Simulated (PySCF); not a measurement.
**Frequency calculation of H2**

- system: H2
- method: RKS PBE0-D4/def2-TZVP, density fitting (PySCF 2.14.0)

The geometry comes from this level: PBE0-D4/def2-TZVP.

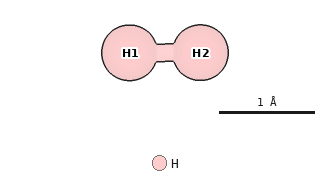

The structure as given in the input (ball-and-stick view, seen at a tilt; atoms are numbered from 1 in the order of the input). Bond lengths as drawn: H–H 0.75 Å.

**Key numbers**

```tsv
quantity	value
outcome	converged
total energy	−31.7908 eV
hardware	4 threads of Intel Xeon, 31 GiB of memory available, shared host
wall time	0.8 s (CPU time 1.4 s)
peak memory	0.19 GiB
```

**The input**
```python
import json, numpy as np
from pyscf import gto, scf, dft, mp, cc
EV, BOHR = 27.211386245988, 0.529177210903
mol = gto.M(atom="""
H -0.613555 -1.285230 1.837907
H -0.979736 -1.784058 1.421319
""", basis="def2-tzvp", charge=0, spin=0, max_memory=8670, verbose=0)
def mean_field(mol, dm=None):
    mf = dft.RKS(mol, xc="pbe0").density_fit()
    mf.conv_tol = 1e-9; mf.grids.level = 4
    mf.kernel(dm0=dm)
    if not mf.converged: mf = mf.newton().run(mf.mo_coeff, mf.mo_occ)
    assert mf.converged
    return mf
def d4(mol):
    from pyscf.dispersion.dftd4 import DFTD4Dispersion
    real = gto.M(atom=[(mol.atom_pure_symbol(i), mol.atom_coord(i)) for i in range(2)], unit='B', charge=mol.charge, spin=None, basis='def2-svp', verbose=0)
    r = DFTD4Dispersion(real, xc="pbe0", atm=True).get_dispersion(grad=True); return r["energy"], r["gradient"]
def energy_and_gradient(mol, dm=None):
    mf = mean_field(mol, dm); e, g = d4(mol)
    return mf, (mf.e_tot + e) * EV, (mf.nuc_grad_method().kernel()[:2] + g) * EV / BOHR
out = {}
from pyscf.hessian import thermo
mf = mean_field(mol); n = mol.natm; h = mf.Hessian().kernel(); x0 = mol.atom_coords()
for i in range(n):
    for a in range(3):
        g = []
        for s in (1, -1):
            x = x0.copy(); x[i, a] += s * 0.005; g.append(d4(mol.set_geom_(x, unit='B', inplace=False))[1])
        h[i, :, a, :] += (g[0] - g[1]) / 0.01
for i in range(n): h[i, i] -= h[i].sum(0)  # translational sum rule: the analytic Hessian lacks the grid's response
w = thermo.harmonic_analysis(mol, h, imaginary_freq=False)['freq_wavenumber']; r = w[w > 0] * 1.239842e-4; T = [298.15, 498.15, 698.15, 898.15]
print("Vibrations: " + " ".join(f"{a:.2f}" for a in w) + f" cm⁻¹, zero-point energy {r.sum() / 2:.6f} eV")
A = [r.sum() / 2 + 8.617333e-5 * t * np.log(1 - np.exp(-r / 8.617333e-5 / t)).sum() for t in T]
out.update(energy=(mf.e_tot + d4(mol)[0]) * EV, converged=True, hessian=(h.transpose(0, 2, 1, 3).reshape(3 * n, -1) * EV / BOHR**2).round(5).tolist(), temperatures=T, free_energy=A)
out['s2'] = mf.spin_square()[0]; out['nelec'] = mol.nelec
print(f"Total energy {out['energy']:.6f} eV, <S^2> {out['s2']:.4f}")
json.dump(out, open("out.json", "w"), default=float)
```

Launch command:
```bash
OMP_NUM_THREADS=4 python run.py
```

**The program's output**
```
Vibrations: 4412.44 cm⁻¹, zero-point energy 0.273537 eV
Total energy -31.790800 eV, <S^2> 0.0000
```
